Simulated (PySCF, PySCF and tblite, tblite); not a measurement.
**C5H9N: conformers and averaged spectra**

Aim: find the conformers of C5H9N (`CCCCC#N`), weigh them, and average their properties.

Computed with tblite 0.8.0 (tight binding) and PySCF 2.14.0 (DFT, with response routines of our own); each step states its level. Atoms count from 0 throughout.

### 1 The molecule as given

15 atoms, charge 0, multiplicity 1; geometry from: MMFF94s geometry.

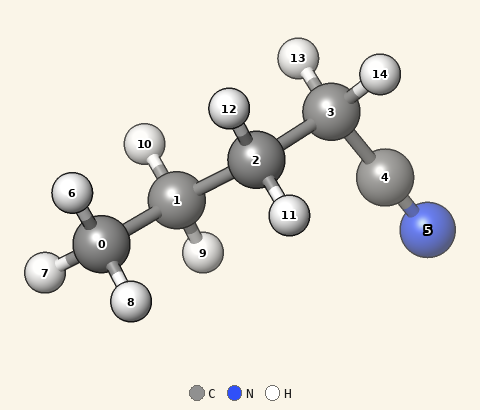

The starting geometry (carbon grey, nitrogen blue, hydrogen white), atoms numbered.

### 2 GFN2-xTB relaxation, conformer 1

The job: settings as JSON, then the geometry in Å.

```
{"job": {"xc": "GFN2-xTB", "basis": "xTB", "kind": "relax"}, "charge": 0, "multiplicity": 1}
C      2.123500     0.242900     0.083000
C      0.694600    -0.048500    -0.395500
C     -0.262200    -0.155000     0.797700
C     -1.696200    -0.499600     0.355700
C     -2.346500     0.586000    -0.361400
N     -2.865600     1.450500    -0.950400
H      2.483500    -0.539700     0.744400
H      2.798800     0.315900    -0.768800
H      2.161300     1.194100     0.624600
H      0.377500     0.735300    -1.071600
H      0.696200    -0.996700    -0.948500
H     -0.275700     0.790400     1.354000
H      0.080200    -0.926300     1.492900
H     -1.683300    -1.416700    -0.250800
H     -2.290500    -0.724600     1.261100
```

Started as:

```sh
OMP_NUM_THREADS=1 python ens_run.py task.json out
```

The driver reads the study from task.json and runs its stages one after another.

The program printed:

```text
step      E/eV     max force
  0    -494.65627    3.025
  1    -494.48784    9.180
  2    -494.70500    0.751
  3    -494.71135    0.363
  4    -494.71933    0.285
  5    -494.72080    0.150
  6    -494.72205    0.066
  7    -494.72241    0.076
  8    -494.72275    0.054
  9    -494.72294    0.037
 10    -494.72294    0.037
 11    -494.72304    0.035
 12    -494.72326    0.143
 13    -494.72324    0.198
 14    -494.72347    0.048
 15    -494.72361    0.042
 16    -494.72400    0.148
 17    -494.72431    0.167
 18    -494.72463    0.113
 19    -494.72491    0.057
 20    -494.72523    0.112
 21    -494.72551    0.097
 22    -494.72567    0.064
 23    -494.72578    0.033
 24    -494.72589    0.081
 25    -494.72604    0.102
 26    -494.72618    0.078
 27    -494.72627    0.028
 28    -494.72633    0.023
 29    -494.72639    0.047
 30    -494.72647    0.057
 31    -494.72657    0.049
 32    -494.72669    0.032
 33    -494.72681    0.029
 34    -494.72692    0.048
 35    -494.72704    0.050
 36    -494.72716    0.028
 37    -494.72723    0.017
 38    -494.72729    0.027
 39    -494.72734    0.034
 40    -494.72741    0.026
 41    -494.72748    0.028
 42    -494.72756    0.023
 43    -494.72762    0.029
 44    -494.72767    0.022
 45    -494.72771    0.018
 46    -494.72774    0.016
 47    -494.72777    0.016
 48    -494.72780    0.014
 49    -494.72783    0.012
 50    -494.72785    0.012
 51    -494.72787    0.013
 52    -494.72789    0.010
 53    -494.72790    0.010
 54    -494.72792    0.011
 55    -494.72793    0.011
 56    -494.72794    0.008
 57    -494.72794    0.008
 58    -494.72796    0.013
 59    -494.72797    0.017
 60    -494.72798    0.012
 61    -494.72798    0.006
 62    -494.72799    0.006
 63    -494.72799    0.008
 64    -494.72799    0.006
 65    -494.72799    0.002
```

Gain 0.072 eV; displacement 0.07 Å root mean square.

GFN2-xTB relaxation, conformer 2:

The job: settings as JSON, then the geometry in Å.

```
{"job": {"xc": "GFN2-xTB", "basis": "xTB", "kind": "relax"}, "charge": 0, "multiplicity": 1}
C     -2.165900     0.163400    -0.139200
C     -0.926200    -0.137300     0.655900
C      0.354300     0.100300    -0.151100
C      1.601800    -0.199200     0.648200
C      2.814400     0.029700    -0.129400
N      3.769700     0.218200    -0.764900
H     -3.067000    -0.013200     0.463500
H     -2.182300     1.218000    -0.453000
H     -2.228700    -0.469000    -1.029000
H     -0.913400     0.482400     1.570300
H     -0.957100    -1.188300     0.994500
H      0.365200     1.145400    -0.489100
H      0.319000    -0.516100    -1.049100
H      1.631900     0.416300     1.555100
H      1.579600    -1.242600     0.990600
```

The program printed:

```text
step      E/eV     max force
  0    -494.66116    2.476
  1    -494.57962    7.023
  2    -494.71090    0.635
  3    -494.71549    0.278
  4    -494.71892    0.286
  5    -494.72203    0.250
  6    -494.72283    0.093
  7    -494.72308    0.040
  8    -494.72319    0.049
  9    -494.72328    0.041
 10    -494.72332    0.020
 11    -494.72332    0.020
 12    -494.72333    0.035
 13    -494.72336    0.014
 14    -494.72337    0.011
 15    -494.72340    0.013
 16    -494.72341    0.016
 17    -494.72344    0.011
 18    -494.72345    0.009
 19    -494.72346    0.008
 20    -494.72347    0.009
 21    -494.72348    0.008
 22    -494.72348    0.005
 23    -494.72349    0.005
 24    -494.72349    0.004
 25    -494.72349    0.004
 26    -494.72350    0.003
```

Relaxing gained 0.062 eV and moved the atoms by 0.02 Å on average (rms).

**GFN2-xTB relaxation, conformer 3**

The job: settings as JSON, then the geometry in Å.

```
{"job": {"xc": "GFN2-xTB", "basis": "xTB", "kind": "relax"}, "charge": 0, "multiplicity": 1}
C     -1.790600    -0.539400    -0.170300
C     -0.942800     0.719000    -0.257100
C      0.333200     0.638300     0.618600
C      1.315600    -0.416600     0.140900
C      2.552300    -0.374700     0.948800
N      3.525700    -0.334900     1.563000
H     -2.059900    -0.766900     0.863700
H     -2.722800    -0.382700    -0.723400
H     -1.284400    -1.405600    -0.600800
H     -0.669900     0.904600    -1.287400
H     -1.540000     1.568800     0.083900
H      0.041400     0.458100     1.663100
H      0.806200     1.627000     0.602500
H      0.879200    -1.422800     0.240200
H      1.552400    -0.264200    -0.907400
```

The program printed:

```text
step      E/eV     max force
  0    -494.64924    1.221
  1    -494.67959    1.863
  2    -494.66652    2.169
  3    -494.69516    0.305
  4    -494.69821    0.211
  5    -494.70238    0.159
  6    -494.70288    0.076
  7    -494.70337    0.063
  8    -494.70357    0.050
  9    -494.70369    0.029
 10    -494.70369    0.029
 11    -494.70373    0.052
 12    -494.70383    0.038
 13    -494.70388    0.025
 14    -494.70404    0.040
 15    -494.70412    0.041
 16    -494.70422    0.028
 17    -494.70429    0.029
 18    -494.70434    0.025
 19    -494.70437    0.016
 20    -494.70439    0.012
 21    -494.70440    0.007
 22    -494.70441    0.007
 23    -494.70442    0.007
 24    -494.70442    0.007
 25    -494.70443    0.006
 26    -494.70443    0.005
 27    -494.70443    0.004
```

The energy fell by 0.055 eV, and the atoms moved 0.02 Å (root mean square).

### 3 GFN2-xTB relaxation, conformer 4

The job: settings as JSON, then the geometry in Å.

```
{"job": {"xc": "GFN2-xTB", "basis": "xTB", "kind": "relax"}, "charge": 0, "multiplicity": 1}
C     -1.780900     0.101300    -0.009000
C     -0.682000    -0.846200     0.386900
C      0.565800    -0.150000     0.975900
C      1.270600     0.813100     0.003000
C      1.844900     0.102500    -1.136600
N      2.295700    -0.448100    -2.060600
H     -2.068800     0.760600     0.820500
H     -1.487300     0.733700    -0.851500
H     -2.672900    -0.463900    -0.307400
H     -1.072500    -1.536500     1.163400
H     -0.400600    -1.471900    -0.464600
H      1.259200    -0.917000     1.316500
H      0.251200     0.420000     1.873900
H      0.596800     1.594600    -0.329100
H      2.076700     1.315800     0.558700
```

The program printed:

```text
step      E/eV     max force
  0    -494.61742    2.866
  1    -494.50214    8.205
  2    -494.67846    0.738
  3    -494.68584    0.371
  4    -494.69450    0.384
  5    -494.69706    0.204
  6    -494.69817    0.087
  7    -494.69887    0.123
  8    -494.69946    0.118
  9    -494.69984    0.054
 10    -494.70027    0.060
 11    -494.70085    0.122
 12    -494.70155    0.154
 13    -494.70218    0.105
 14    -494.70267    0.065
 15    -494.70313    0.081
 16    -494.70366    0.115
 17    -494.70414    0.098
 18    -494.70451    0.046
 19    -494.70478    0.048
 20    -494.70502    0.075
 21    -494.70523    0.058
 22    -494.70541    0.031
 23    -494.70541    0.031
 24    -494.70549    0.036
 25    -494.70552    0.161
 26    -494.70568    0.023
 27    -494.70572    0.022
 28    -494.70589    0.025
 29    -494.70596    0.021
 30    -494.70602    0.019
 31    -494.70606    0.018
 32    -494.70612    0.023
 33    -494.70617    0.018
 34    -494.70622    0.020
 35    -494.70626    0.018
 36    -494.70630    0.022
 37    -494.70634    0.023
 38    -494.70639    0.017
 39    -494.70644    0.019
 40    -494.70650    0.022
 41    -494.70658    0.025
 42    -494.70665    0.023
 43    -494.70671    0.023
 44    -494.70678    0.021
 45    -494.70685    0.020
 46    -494.70689    0.018
 47    -494.70692    0.013
 48    -494.70694    0.015
 49    -494.70696    0.015
 50    -494.70699    0.014
 51    -494.70702    0.011
 52    -494.70703    0.009
 53    -494.70704    0.008
 54    -494.70706    0.009
 55    -494.70707    0.009
 56    -494.70708    0.009
 57    -494.70709    0.006
 58    -494.70709    0.008
 59    -494.70710    0.008
 60    -494.70711    0.008
 61    -494.70713    0.009
 62    -494.70714    0.009
 63    -494.70716    0.011
 64    -494.70718    0.012
 65    -494.70719    0.008
 66    -494.70720    0.007
 67    -494.70721    0.008
 68    -494.70721    0.007
 69    -494.70721    0.005
 70    -494.70721    0.004
```

Relaxing gained 0.090 eV and moved the atoms by 0.07 Å on average (rms).

**GFN2-xTB relaxation, conformer 5**

The job: settings as JSON, then the geometry in Å.

```
{"job": {"xc": "GFN2-xTB", "basis": "xTB", "kind": "relax"}, "charge": 0, "multiplicity": 1}
C      1.659900     0.370400     0.138200
C      0.820300    -0.892300     0.013100
C     -0.561500    -0.699300    -0.574800
C     -1.536400     0.116900     0.286200
C     -1.378000     1.558100     0.132700
N     -1.262600     2.705600    -0.010900
H      2.677600     0.129500     0.429000
H      1.699200     0.912000    -0.811000
H      1.253000     1.041800     0.902800
H      1.366600    -1.604400    -0.610300
H      0.738500    -1.369400     1.007800
H     -1.008000    -1.697800    -0.715900
H     -0.491400    -0.250200    -1.567900
H     -2.557700    -0.154900     0.008200
H     -1.424200    -0.158100     1.350800
```

The program printed:

```text
step      E/eV     max force
  0    -494.62799    2.383
  1    -494.54784    6.645
  2    -494.66670    0.529
  3    -494.67118    0.285
  4    -494.67845    0.251
  5    -494.68038    0.166
  6    -494.68163    0.075
  7    -494.68220    0.093
  8    -494.68306    0.091
  9    -494.68394    0.104
 10    -494.68496    0.100
 11    -494.68599    0.092
 12    -494.68711    0.112
 13    -494.68822    0.108
 14    -494.68926    0.083
 15    -494.69020    0.081
 16    -494.69113    0.081
 17    -494.69199    0.084
 18    -494.69261    0.063
 19    -494.69298    0.047
 20    -494.69323    0.045
 21    -494.69344    0.040
 22    -494.69362    0.039
 23    -494.69362    0.039
 24    -494.69369    0.031
 25    -494.69370    0.169
 26    -494.69383    0.037
 27    -494.69387    0.032
 28    -494.69405    0.031
 29    -494.69419    0.031
 30    -494.69434    0.031
 31    -494.69448    0.024
 32    -494.69459    0.024
 33    -494.69469    0.025
 34    -494.69477    0.027
 35    -494.69486    0.022
 36    -494.69495    0.020
 37    -494.69501    0.018
 38    -494.69506    0.016
 39    -494.69510    0.014
 40    -494.69514    0.015
 41    -494.69517    0.012
 42    -494.69520    0.016
 43    -494.69523    0.016
 44    -494.69526    0.014
 45    -494.69528    0.011
 46    -494.69530    0.010
 47    -494.69532    0.010
 48    -494.69533    0.010
 49    -494.69534    0.010
 50    -494.69535    0.008
 51    -494.69537    0.008
 52    -494.69538    0.010
 53    -494.69539    0.008
 54    -494.69540    0.006
 55    -494.69540    0.006
 56    -494.69541    0.007
 57    -494.69541    0.007
 58    -494.69542    0.007
 59    -494.69542    0.007
 60    -494.69543    0.008
 61    -494.69543    0.008
 62    -494.69544    0.006
 63    -494.69545    0.007
 64    -494.69545    0.007
 65    -494.69546    0.008
 66    -494.69547    0.010
 67    -494.69548    0.008
 68    -494.69548    0.006
 69    -494.69549    0.006
 70    -494.69549    0.006
 71    -494.69550    0.005
 72    -494.69551    0.006
 73    -494.69551    0.007
 74    -494.69552    0.009
 75    -494.69554    0.009
 76    -494.69555    0.011
 77    -494.69557    0.009
 78    -494.69558    0.010
 79    -494.69559    0.010
 80    -494.69561    0.010
 81    -494.69562    0.008
 82    -494.69563    0.006
 83    -494.69564    0.008
 84    -494.69564    0.007
 85    -494.69565    0.005
 86    -494.69565    0.003
```

The energy fell by 0.068 eV, and the atoms moved 0.08 Å (root mean square).

### 4 DFT optimisation, start 1: PBE0-D3(BJ)/def2-SVP

The job: settings as JSON, then the geometry in Å.

```
{"job": {"kind": "geom", "xc": "PBE0", "basis": "def2-SVP", "d3": "d3bj", "grid": 1, "maxiter": 40}, "charge": 0, "multiplicity": 1}
C      2.100195     0.271566     0.066523
C      0.679072    -0.054116    -0.375147
C     -0.262996    -0.186630     0.819382
C     -1.698833    -0.508025     0.384085
C     -2.262287     0.569979    -0.387707
N     -2.700720     1.434576    -0.993590
H      2.486213    -0.508586     0.719618
H      2.757391     0.353517    -0.795501
H      2.125009     1.214906     0.607541
H      0.312029     0.734063    -1.036612
H      0.680652    -0.989255    -0.941311
H     -0.259553     0.744824     1.390411
H      0.089304    -0.984896     1.476917
H     -1.714931    -1.415014    -0.227588
H     -2.334959    -0.668921     1.259361
```

The program printed:

```text
step      E/eV     max force
  0     -6808.62494   1.9041
  1     -6808.67826   0.1778
  2     -6808.67916   0.0205
```

Wall time 16 s (1 thread of AMD EPYC 7B13, shared host); peak memory 0.49 GiB.

Gain 0.054 eV; displacement 0.03 Å root mean square.

### 5 DFT optimisation, start 2: PBE0-D3(BJ)/def2-SVP

The job: settings as JSON, then the geometry in Å.

```
{"job": {"kind": "geom", "xc": "PBE0", "basis": "def2-SVP", "d3": "d3bj", "grid": 1, "maxiter": 40}, "charge": 0, "multiplicity": 1}
C     -2.177544     0.167794    -0.140272
C     -0.920489    -0.140917     0.663015
C      0.343706     0.105203    -0.156560
C      1.604942    -0.205462     0.659288
C      2.793718     0.026048    -0.119059
N      3.726918     0.214809    -0.751765
H     -3.066320    -0.012907     0.459342
H     -2.182758     1.208349    -0.457098
H     -2.228307    -0.459761    -1.027262
H     -0.899941     0.485471     1.558330
H     -0.945237    -1.184106     0.987868
H      0.372537     1.147728    -0.482105
H      0.329013    -0.521661    -1.051266
H      1.645218     0.428710     1.550029
H      1.600131    -1.251308     0.980880
```

The program printed:

```text
step      E/eV     max force
  0     -6808.61533   1.8875
  1     -6808.66733   0.2000
  2     -6808.66859   0.0392
  3     -6808.66863   0.0096
```

Wall time 21 s (1 thread of AMD EPYC 7B13, shared host); peak memory 0.49 GiB.

The energy fell by 0.053 eV, and the atoms moved 0.03 Å (root mean square).

### 6 DFT optimisation, start 3: PBE0-D3(BJ)/def2-SVP

The job: settings as JSON, then the geometry in Å.

```
{"job": {"kind": "geom", "xc": "PBE0", "basis": "def2-SVP", "d3": "d3bj", "grid": 1, "maxiter": 40}, "charge": 0, "multiplicity": 1}
C     -1.790809    -0.539611    -0.167421
C     -0.933168     0.718322    -0.246943
C      0.320644     0.650451     0.624436
C      1.309504    -0.420823     0.145841
C      2.521921    -0.375157     0.920528
N      3.478225    -0.324942     1.544997
H     -2.042676    -0.764790     0.866844
H     -2.715990    -0.396240    -0.720498
H     -1.277064    -1.398008    -0.593647
H     -0.644720     0.897576    -1.285612
H     -1.528759     1.573034     0.081267
H      0.037157     0.441736     1.658646
H      0.820452     1.622105     0.607389
H      0.876783    -1.419164     0.247893
H      1.564086    -0.256500    -0.905596
```

The program printed:

```text
step      E/eV     max force
  0     -6808.58994   1.8881
  1     -6808.64313   0.1860
  2     -6808.64410   0.1021
  3     -6808.64451   0.0227
```

It took 21 s on 1 thread of AMD EPYC 7B13, shared host; peak memory 0.5 GiB.

The energy fell by 0.055 eV, and the atoms moved 0.04 Å (root mean square).

### 7 DFT optimisation, start 4: PBE0-D3(BJ)/def2-SVP

The job: settings as JSON, then the geometry in Å.

```
{"job": {"kind": "geom", "xc": "PBE0", "basis": "def2-SVP", "d3": "d3bj", "grid": 1, "maxiter": 40}, "charge": 0, "multiplicity": 1}
C     -1.779976     0.103660    -0.008843
C     -0.648618    -0.844175     0.374008
C      0.548408    -0.129445     1.001994
C      1.276390     0.802884     0.023469
C      1.778791     0.079289    -1.115802
N      2.175616    -0.503090    -2.016033
H     -2.075714     0.711625     0.844340
H     -1.485284     0.763797    -0.821158
H     -2.646146    -0.463512    -0.340575
H     -1.026377    -1.573399     1.094368
H     -0.316990    -1.393109    -0.510181
H      1.256486    -0.876905     1.367718
H      0.212557     0.462206     1.856891
H      0.603054     1.586154    -0.333634
H      2.123390     1.282009     0.523483
```

The program printed:

```text
step      E/eV     max force
  0     -6808.61467   1.8990
  1     -6808.66681   0.2307
  2     -6808.66790   0.1499
  3     -6808.66893   0.0216
```

Wall time 22 s (1 thread of AMD EPYC 7B13, shared host); peak memory 0.5 GiB.

Gain 0.054 eV; displacement 0.06 Å root mean square.

### 8 DFT optimisation, start 5: PBE0-D3(BJ)/def2-SVP

The job: settings as JSON, then the geometry in Å.

```
{"job": {"kind": "geom", "xc": "PBE0", "basis": "def2-SVP", "d3": "d3bj", "grid": 1, "maxiter": 40}, "charge": 0, "multiplicity": 1}
C      1.611812     0.398067     0.118184
C      0.823128    -0.901900     0.023453
C     -0.567220    -0.725795    -0.586426
C     -1.520337     0.099236     0.292265
C     -1.293642     1.517073     0.179513
N     -1.141474     2.645577     0.074612
H      2.615244     0.201808     0.489263
H      1.693014     0.867432    -0.859761
H      1.131390     1.102638     0.792197
H      1.378107    -1.609747    -0.597100
H      0.727622    -1.344015     1.018877
H     -1.011942    -1.713433    -0.730163
H     -0.479710    -0.252794    -1.567249
H     -2.555785    -0.084645    -0.011183
H     -1.414619    -0.191512     1.341607
```

The program printed:

```text
step      E/eV     max force
  0     -6808.56601   1.8595
  1     -6808.62578   0.1954
  2     -6808.62703   0.0322
  3     -6808.62727   0.0411
  4     -6808.62730   0.0082
```

It took 26 s on 1 thread of AMD EPYC 7B13, shared host; peak memory 0.5 GiB.

Relaxing gained 0.061 eV and moved the atoms by 0.06 Å on average (rms).

(Part 1 of 4 ends here.)
